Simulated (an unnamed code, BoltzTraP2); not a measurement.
**Band extrema and thermoelectric coefficients of Mg3SbP (invented, antiperovskite type)**

How do electrons and holes move in Mg3SbP (invented, antiperovskite type)? Find the band edges, their curvature and the transport coefficients against doping.

Calculated with the unnamed code; DFT PBE, scalar-relativistic, plane waves, PAW.

## (1) The structure

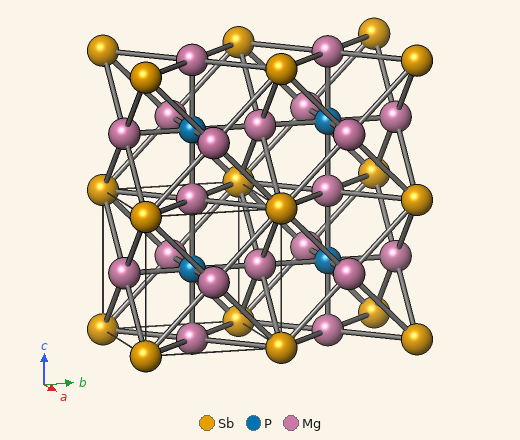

Start, viewed slightly off an axis; antimony orange, phosphorus blue, magnesium pink. 1×2×2 cells are drawn. Some periodic images of atoms are drawn too.

## (2) A first look on a coarse mesh

A cheap first run: it tells metal from semiconductor and sets the mesh and the occupations of what follows.

Input file input.yaml:

```yaml
crystal:
  lattice:
    - [5.1352, 0.0, 0.0]
    - [0.0, 5.1352, 0.0]
    - [0.0, 0.0, 5.1352]
  atoms:
    - { symbol: Sb, position: [0.0, 0.0, 0.0] }
    - { symbol: P, position: [0.5, 0.5, 0.5] }
    - { symbol: Mg, position: [0.5, 0.5, 0.0] }
    - { symbol: Mg, position: [0.5, 0.0, 0.5] }
    - { symbol: Mg, position: [0.0, 0.5, 0.5] }
kpoints:
  mp_grid: { grid: [4, 4, 4] }
hamiltonian:
  xc: pbe
scf:
  occupations: { method: gaussian, width: 0.1 }
output:
  forces: true
  stress: true
  eigenvalues: true
```

Run with:

```bash
dft run input.yaml --threads 4 --pin off --max-ram 9216MiB --backend cpu --events-out ev --progress --plain --runs-dir out
```

Numbers of over 12 decimals in the logs are rounded to 6 here.

What it wrote:

```text
Engine: dft, x86_64-unknown-linux-gnu
Pseudopotentials: kind: paw
Pseudopotential: Sb, paw, valence charge 15, recommended cutoff 420 eV (normal), Sb.paw
Pseudopotential: P, paw, valence charge 5, recommended cutoff 420 eV (normal), P.paw
Pseudopotential: Mg, paw, valence charge 10, recommended cutoff 420 eV (normal), Mg.paw
Functional definition: PBE
  parameter kappa = 0.804
  parameter beta = 0.066725
  exchange = pbe_x(kappa = kappa, mu = beta*pi^2/3)
  correlation = pbe_c(beta = beta)
Crystal: 5 atoms, lattice volume = 135.417 Å³
Basis set: ecut = 420 eV, 2601 PW (Γ), exchange–correlation on 72×72×72 points (8 copies of the dense FFT grid, shifted against one another)
Bands: 30, of which v1, the nominal top of the filled ones, is band 25 counted from 1 (24 counted from 0)
Symmetry: 48 space group operations
Space group: Pm-3m (ITA 221), of the structure as read, at distance tolerance 5.1e-5 Å
k-points: 10 of 64
Non-local potential: Sb, projectors of the file, l = 0: 2, l = 1: 2, l = 2: 2, l = 3: 2
Non-local potential: P, projectors of the file, l = 0: 2, l = 1: 2, l = 2: 2
Non-local potential: Mg, projectors of the file, l = 0: 3, l = 1: 2, l = 2: 1
PAW form: soft (Blöchl's): semilocal exchange-correlation on the pseudo side does not see the compensation charge
PAW one-centre angular grid: Sb, 590 points (default); XC on 64 Gauss nodes
PAW one-centre angular grid: P, 110 points (default); XC on 64 Gauss nodes
PAW one-centre angular grid: Mg, 110 points (default); XC on 64 Gauss nodes
Initial density: superposition of atomic densities (neutral atoms: chi_scale 0, normalization atom), corrected by the library's trained network
Initial wavefunctions: pseudopotential atomic-orbital guess
Functional: x = pbe(κ = 0.804, μ = 0.219515), c = pbe(β = 0.066725)
SCF iter   1: F=—  HF=-13012.956520 eV  |F-HF|=—  |Δ(HF+E_count)|=         —  Δρ=3.61e-3  dr2=8.86e-2  ethr=1.77e-3  ⟨swp⟩=7.0  Hψ=1478  notcnv=0
preconditioner: auto → Resta (q_TF=auto, 2.311 Å⁻¹)  ε∞=4.7  [insulator: Δε(μ)=0.120 eV  Ē_g=6.606 eV  σ=0.100 eV  W_gap=0.60  n_scr=26 (ndim 8)  ℏωp=12.8 eV  f_vac=0.000  D(μ)=0.73/eV (n_scr^D=0)  ε∞_Penn≈4.7]
SCF iter   2: F=—  HF=-13012.937112 eV  |F-HF|=—  |Δ(HF+E_count)|=   1.94e-2  Δρ=1.18e-3  dr2=9.13e-3  ethr=1.77e-4  ⟨swp⟩=2.0  Hψ=395  notcnv=0  defer=1
preconditioner: auto → Kerker (q_TF=auto, 2.311 Å⁻¹)  [metal: Δε(μ)=0.054 eV  Ē_g=6.607 eV  σ=0.100 eV  W_gap=0.30  n_scr=26 (ndim 8)  ℏωp=12.8 eV  f_vac=0.000  D(μ)=1.03/eV (n_scr^D=0)]
SCF iter   3: F=—  HF=-13012.935105 eV  |F-HF|=—  |Δ(HF+E_count)|=   2.01e-3  Δρ=5.88e-4  dr2=8.29e-4  ethr=1.83e-5  ⟨swp⟩=2.0  Hψ=349  notcnv=0  defer=2
SCF iter   4: F=—  HF=-13012.934980 eV  |F-HF|=—  |Δ(HF+E_count)|=   1.26e-4  Δρ=1.59e-4  dr2=7.46e-5  ethr=1.66e-6  ⟨swp⟩=2.1  Hψ=377  notcnv=0  defer=2
SCF iter   5: F=—  HF=-13012.935049 eV  |F-HF|=—  |Δ(HF+E_count)|=   6.95e-5  Δρ=4.51e-5  dr2=3.53e-6  ethr=1.49e-7  ⟨swp⟩=3.0  Hψ=534  notcnv=0  defer=2
SCF iter   6: F=—  HF=-13012.935049 eV  |F-HF|=—  |Δ(HF+E_count)|=   1.81e-7  Δρ=1.71e-5  dr2=5.84e-7  ethr=7.07e-9  ⟨swp⟩=3.0  Hψ=561  notcnv=0  defer=2
SCF iter   7: F=-13012.935049 eV  HF=-13012.935049 eV  |F-HF|=2.48e-9  |Δ(HF+E_count)|=   2.37e-7  Δρ=4.78e-6  dr2=4.56e-8  ethr=2.00e-10  ⟨swp⟩=10.2  Hψ=1380  notcnv=0
SCF 1 converged in 7 iterations: F = -13012.935049 eV  dr2 = 4.56e-8
  greatest PAW one-centre occupation: 1.000 electrons in one spin orbital (limit 2), on the Mg atom at site 4 (counted from 0), in its partial waves of l = 0
SCF converged after 7 iterations
Free energy (F): -13012.935049 eV
Harris-Foulkes:  -13012.935049 eV  (|F-HF|=2.48e-9)
Internal energy: -13012.929149 eV  (E = F + TS)
E sigma→0 (E₀):  -13012.932099 eV
Entropy (-TS):   -0.005901 eV (-1.180 meV/atom)
Fermi energy:    5.514305 eV
--- Per-component energies (eV) ---
  E_band       = -1315.613343
  E_kinetic    = 498.241335
  E_local      = -6887.263986  (includes V_loc(G=0)·N_el)
  E_nonlocal   = 682.433206
  E_hartree    = 2623.814373
  E_xc         = -283.386279
  E_vxc        = -264.574555  (∫ρ·V_xc dr)
  E_paw        = -6024.751658  (= ΣΔE_a)
  E_vpaw       = -592.071966  (= ΣTr[D̂ρ^β])
  E_aug_tail   = -0.000004  (compensation charges beyond the density's cutoff)
  E_ewald      = -3622.016135
  E_smearing   = -0.005901  (= −TS)
  E_closure    = -0.000000  (closes the sum)
  Σ components = -13012.935049   (vs F -13012.935049, Δ=0.00e0)
--- Forces (eV/Å), atoms counted from 1 ---
  atom   1  Sb    -0.00000000     0.00000000    -0.00000000
  atom   2  P      0.00000000     0.00000000     0.00000000
  atom   3  Mg     0.00000000    -0.00000000     0.00000000
  atom   4  Mg     0.00000000    -0.00000000    -0.00000000
  atom   5  Mg     0.00000000     0.00000000     0.00000000
  max |Σ_I F_I| component: 2.63e-28 eV/Å
--- Stress (GPa, compression-positive) ---
       -5.710981       0.000000       0.000000
       -0.000000      -5.710981       0.000000
        0.000000       0.000000      -5.710981
  P = ⅓ Tr σ = -5.7110 GPa (-57.110 kbar)
--- Band table (eV; the first three rows and the last of 10) ---
  k-point 0: bands = [... 21 lower, 2.1076, 5.4996, 5.4996, 5.4996, 5.5205, 5.5205, 5.5579, 9.7822, ... 1 higher]
  k-point 1: bands = [... 21 lower, 2.2529, 3.6812, 5.1698, 5.1698, 5.8301, 6.8007, 7.6632, 8.7803, ... 1 higher]
  k-point 2: bands = [... 21 lower, 2.4313, 2.8149, 4.8000, 4.8000, 6.4083, 7.5617, 8.3525, 9.2747, ... 1 higher]
  k-point 9: bands = [... 21 lower, 1.3645, 3.1920, 3.1920, 3.1920, 8.8678, 8.8678, 8.8678, 10.3984, ... 1 higher]
```

Run time: 0.47 s. Hardware: 4 threads of Intel Xeon 6975P-C (Granite Rapids), shared host; peak memory 0.45 GiB; 1.4 s of CPU time.

Reading the cycles: dr2 is the Hartree energy of the density residual (eV), the measure of convergence; HF is the Harris–Foulkes estimate of the energy, which meets the free energy F at convergence.

Numbers from this step:

| Item | Value |
| --- | --- |
| free energy | -13012.9350 eV |
| energy at zero smearing | -13012.9321 eV |
| smearing term TS | 0.005901 eV |
| pressure | -5.711 GPa |
| energy per atom | -2602.5864 eV |
| volume per atom | 27.08 Å³ |
| VBM k | 0, 0, 0 |
| CBM k | 0, 0, 0 |
| gap on the ground-state mesh | 0.02087 eV |
| direct gap on the ground-state mesh | 0.02087 eV |

The cell starts stretched (-5.7 GPa), and the mesh shows a gap of 0.02 eV.

## (3) Relaxation, smearing width 0.1 eV

Band edges move by tens of meV for each per cent of volume, so cell and ions are relaxed before anything is read from the bands.

input.yaml, as its differences from that of step 2:

```diff
@@ -12,3 +12,3 @@
 kpoints:
-  mp_grid: { grid: [4, 4, 4] }
+  mp_grid: { grid: [8, 8, 8] }
 hamiltonian:
@@ -21 +21,6 @@
   eigenvalues: true
+relax:
+  adjacent_minimum: "off"
+  f_tol: 0.005
+  max_steps: 80
+  cell: { stress_tol: 0.05 }
```

What it wrote:

```text
[...]
Crystal: 5 atoms, lattice volume = 135.417 Å³
Basis set: ecut = 420 eV, 2601 PW (Γ), exchange–correlation on 72×72×72 points (8 copies of the dense FFT grid, shifted against one another)
Bands: 30, of which v1, the nominal top of the filled ones, is band 25 counted from 1 (24 counted from 0)
Symmetry: 48 space group operations
[...]
k-points: 35 of 512
[...]
SCF iter   1: F=—  HF=-13013.000493 eV  |F-HF|=—  |Δ(HF+E_count)|=         —  Δρ=3.07e-3  dr2=6.51e-2  ethr=1.77e-3  ⟨swp⟩=7.0  Hψ=5094  notcnv=0
[...]
SCF iter   7: F=-13012.984230 eV  HF=-13012.984230 eV  |F-HF|=9.57e-9  |Δ(HF+E_count)|=   2.25e-7  Δρ=3.97e-6  dr2=2.77e-8  ethr=2.00e-10  ⟨swp⟩=10.7  Hψ=4911  notcnv=0
SCF 1 converged in 7 iterations: F = -13012.984230 eV  dr2 = 2.77e-8
[...]
relax step   1: F+E_penalty+E_count = -13012.98423049 eV  Δ(F+E_penalty+E_count) = +0.000e0 eV  max|allowed force component| = 3.718e-29 eV/Å  Δτ_max = 0.0000 Å  P = -5.702 GPa  Ω = 135.417 Å³  (7 SCF iters, dr2 threshold 1.00e-7 eV, accepted)
Crystal: 5 atoms, lattice volume = 119.500 Å³
Basis set: ecut = 420 eV, 2325 PW (Γ), exchange–correlation on 72×72×72 points (8 copies of the dense FFT grid, shifted against one another)
[...]
iter 1 solved again at ethr=2.13e-4 eV; its pass at ethr=3.10e-3 eV (dr2=1.06e-1 eV) is discarded
[...]
SCF iter   7: F=-13013.358566 eV  HF=-13013.358566 eV  |F-HF|=1.11e-8  |Δ(HF+E_count)|=   3.74e-7  Δρ=7.01e-6  dr2=6.85e-8  ethr=1.00e-9  ⟨swp⟩=9.3  Hψ=4551  notcnv=0
SCF 2 converged in 7 iterations: F = -13013.358566 eV  dr2 = 6.85e-8
relax step   2: F+E_penalty+E_count = -13013.35856600 eV  Δ(F+E_penalty+E_count) = -3.743e-1 eV  max|allowed force component| = 1.473e-29 eV/Å  Δτ_max = 0.0000 Å  P = -1.289 GPa  Ω = 119.500 Å³  energy of the carried Pulay correction = +1.160e-3 eV  (7 SCF iters, dr2 threshold 5.00e-7 eV, accepted)
Crystal: 5 atoms, lattice volume = 115.537 Å³
Basis set: ecut = 420 eV, 2301 PW (Γ), exchange–correlation on 72×72×72 points (8 copies of the dense FFT grid, shifted against one another)
[...]
SCF iter   6: F=-13013.370669 eV  HF=-13013.370669 eV  |F-HF|=2.69e-8  |Δ(HF+E_count)|=   9.82e-9  Δρ=7.71e-6  dr2=8.28e-8  ethr=1.00e-9  ⟨swp⟩=7.7  Hψ=4613  notcnv=0
SCF 3 converged in 6 iterations: F = -13013.370669 eV  dr2 = 8.28e-8
[...]
relax step   3: F+E_penalty+E_count = -13013.37066855 eV  Δ(F+E_penalty+E_count) = -1.210e-2 eV  max|allowed force component| = 8.712e-29 eV/Å  Δτ_max = 0.0000 Å  P = +0.384 GPa  Ω = 115.537 Å³  energy of the carried Pulay correction = +1.471e-3 eV  (6 SCF iters, dr2 threshold 5.00e-7 eV, accepted)
[...]
relax step   4: F+E_penalty+E_count = -13013.37161396 eV  Δ(F+E_penalty+E_count) = -9.454e-4 eV  max|allowed force component| = 3.881e-29 eV/Å  Δτ_max = 0.0000 Å  P = -0.004 GPa  Ω = 116.397 Å³  energy of the carried Pulay correction = +1.403e-3 eV  (5 SCF iters, dr2 threshold 3.69e-7 eV, accepted)
[...]
SCF iter   7: F=-13013.370288 eV  HF=-13013.370288 eV  |F-HF|=1.82e-12  |Δ(HF+E_count)|=  1.09e-11  Δρ=3.12e-8  dr2=6.03e-13  ethr=1.00e-12  ⟨swp⟩=7.2  Hψ=4289  notcnv=0
SCF 5 converged in 7 iterations: F = -13013.370288 eV  dr2 = 6.03e-13
relax step   5: F+E_penalty+E_count = -13013.37028754 eV  Δ(F+E_penalty+E_count) = +1.326e-3 eV  max|allowed force component| = 3.663e-29 eV/Å  Δτ_max = 0.0000 Å  P = -0.006 GPa  Ω = 116.397 Å³  stress off target by 5.70e-3 GPa  SCF on the basis re-selected at this cell (its energy is not comparable with the rows above)  (7 SCF iters)
basis re-selected at this cell: Δ(F+E_penalty+E_count) = +1.326e-3 eV, ΔP = -0.002 GPa vs the last step (what re-selecting the basis moved, of the pressure what is left beyond the Pulay correction that the steps carried, after the strain that the cell walked since its last selection, with what the two solves' SCF thresholds leave and, on support functions, any second-order correction that the steps lacked; it is no m [...]
SCF converged after 7 iterations
Free energy (F): -13013.370288 eV
[...]
Internal energy: -13013.369588 eV  (E = F + TS)
E sigma→0 (E₀):  -13013.369938 eV
Entropy (-TS):   -0.000699 eV (-0.140 meV/atom)
Fermi energy:    6.988894 eV
[...]
--- Stress (GPa, compression-positive) ---
       -0.005704       0.000000      -0.000000
        0.000000      -0.005704       0.000000
       -0.000000       0.000000      -0.005704
  P = ⅓ Tr σ = -0.0057 GPa (-0.057 kbar)
--- Band table (eV; the first three rows and the last of 35) ---
  k-point 0: bands = [... 21 lower, 3.1757, 6.9481, 6.9481, 6.9481, 7.0176, 7.0176, 7.7720, 11.1686, ... 1 higher]
  k-point 1: bands = [... 21 lower, 3.2255, 6.0675, 6.8162, 6.8162, 7.1112, 7.5295, 8.6146, 10.9307, ... 1 higher]
  k-point 2: bands = [... 21 lower, 3.3584, 5.0830, 6.4860, 6.4860, 7.3888, 8.5360, 9.7774, 10.4386, ... 1 higher]
  k-point 34: bands = [... 21 lower, 2.4371, 4.1294, 4.1294, 4.1294, 10.8219, 10.8219, 10.8219, 12.4976, ... 1 higher]
--- Relaxed structure (4 steps of the walk, 4 accepted, 1 SCFs on fresh bases) ---
  F+E_penalty+E_count = -13013.37028754 eV   max|allowed force component| = 3.663e-29 eV/Å   (the final SCF, on the basis selected at the relaxed cell)
  cell:  # Å, volume = 116.3965 Å³
    - [4.882550, 0, 0]
    - [0, 4.882550, 0.0]
    - [0, 0.0, 4.882550]
  atoms:
    - { symbol: Sb, position: [0, 0, 0] }
    - { symbol: P, position: [0.500000, 0.500000, 0.500000] }
    - { symbol: Mg, position: [0.500000, 0.500000, 0] }
    - { symbol: Mg, position: [0.500000, 0, 0.500000] }
    - { symbol: Mg, position: [0, 0.500000, 0.500000] }
```

Elapsed: 5.7 s, on 4 threads; peak memory 0.55 GiB.

Relaxation path:

| step | energy less that of the first step (eV) | largest force component (eV/Å) | pressure (GPa) | volume (Å³) |
| --- | --- | --- | --- | --- |
| 1 | 0.0000 | 0.0000 | -5.70 | 135.42 |
| 2 | -0.3743 | 0.0000 | -1.29 | 119.50 |
| 3 | -0.3864 | 0.0000 | 0.38 | 115.54 |
| 4 | -0.3874 | 0.0000 | 0.00 | 116.40 |
| 5* | -0.3861 | 0.0000 | -0.01 | 116.40 |

Relaxation steps marked * repeat the geometry before them on a plane-wave basis chosen anew for their cell, so energy and pressure can jump there.

The run keeps the 48 symmetry operations that it works with, so distortions that break them were not tested.

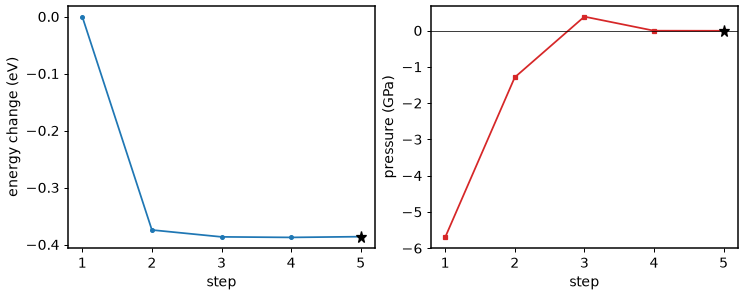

Energy and pressure along the relaxation. Stars mark steps on a basis chosen anew.

| conventional cell, symmetrised | before | after | change |
| --- | --- | --- | --- |
| a (Å) | 5.135 | 4.883 | -4.9 % |
| b (Å) | 5.135 | 4.883 | -4.9 % |
| c (Å) | 5.135 | 4.883 | -4.9 % |
| volume (Å³/atom) | 27.08 | 23.28 | -14.0 % |

Numbers from this step:

```yaml
free_energy: -13013.3703 eV
energy_at_zero_smearing: -13013.3699 eV
smearing_term_ts: 6.99e-4 eV
pressure: -0.005704 GPa
energy_per_atom: -2602.6740 eV
volume_per_atom: 23.28 Å³
gap_on_the_ground_state_mesh: 0.06949 eV
direct_gap_on_the_ground_state_mesh: 0.06949 eV
```

The relaxation ends with a pressure of -0.01 GPa.

## (4) Relaxing the structure, smearing width 0.01 eV

This relaxation starts from the cell in which the run before ended, with a plane-wave basis chosen for that cell.

input.yaml, the sections that differ from step 3:

```yaml
crystal:
  lattice:
    - [4.8825498852, 0.0, 0.0]
    - [0.0, 4.8825498852, 0.0]
    - [0.0, 0.0, 4.8825498852]
  atoms:
    - { symbol: Sb, position: [0.0, 0.0, 0.0] }
    - { symbol: P, position: [0.5, 0.5, 0.5] }
    - { symbol: Mg, position: [0.5, 0.5, 0.0] }
    - { symbol: Mg, position: [0.5, 0.0, 0.5] }
    - { symbol: Mg, position: [0.0, 0.5, 0.5] }
scf:
  occupations: { method: gaussian, width: 0.01 }
# kpoints, hamiltonian, output, relax: as in step 3
```

What it wrote:

```text
[...]
Crystal: 5 atoms, lattice volume = 116.397 Å³
Basis set: ecut = 420 eV, 2301 PW (Γ), exchange–correlation on 72×72×72 points (8 copies of the dense FFT grid, shifted against one another)
Bands: 30, of which v1, the nominal top of the filled ones, is band 25 counted from 1 (24 counted from 0)
Symmetry: 48 space group operations
[...]
k-points: 35 of 512
[...]
--- Relaxed structure (1 steps of the walk, 1 accepted, 1 SCFs on fresh bases) ---
[...]
cell:  # Å, volume = 116.3965 Å³
    - [4.8825498852, 0.0, 0.0]
    - [0.0, 4.8825498852, 0.0]
    - [0.0, 0.0, 4.8825498852]
  atoms:
    - { symbol: Sb, position: [0.0, 0.0, 0.0] }
    - { symbol: P, position: [0.5, 0.5, 0.5] }
    - { symbol: Mg, position: [0.5, 0.5, 0.0] }
    - { symbol: Mg, position: [0.5, 0.0, 0.5] }
    - { symbol: Mg, position: [0.0, 0.5, 0.5] }
[key lines of the parts left out:]
SCF converged after 5 iterations
Free energy (F): -13013.369977 eV
Fermi energy:    6.983747 eV
P = ⅓ Tr σ = -0.0059 GPa (-0.059 kbar)
```

It took 2.2 s on 4 threads; peak memory 0.52 GiB; 7.9 s of CPU time.

Little changed from the start: no atom moved by 0.005 Å and no cell edge by 0.1 %.

This step gave:

```
free energy                         : -13013.3700 eV
pressure                            : -0.005880 GPa
gap on the ground-state mesh        : 0.06797 eV
direct gap on the ground-state mesh : 0.06797 eV
```

For the gap on the ground-state mesh, step 3 gave 0.0695 eV; this run, with smearing width 0.01 eV, gives 0.0680 eV.

(Part 1 of 3 ends here.)

[Launcher and loader lines and one remark on files are left out of these logs.]

[Logs are printed without paths, hosts, clocks, repeated set-up lines and the standing remarks that a program may print on its own settings, such as how far it seeks lower states.]

[Hosts, paths, dates, database ids (printed as entryN), source tags and the programs' standing remarks are cut or masked in the printed files.]
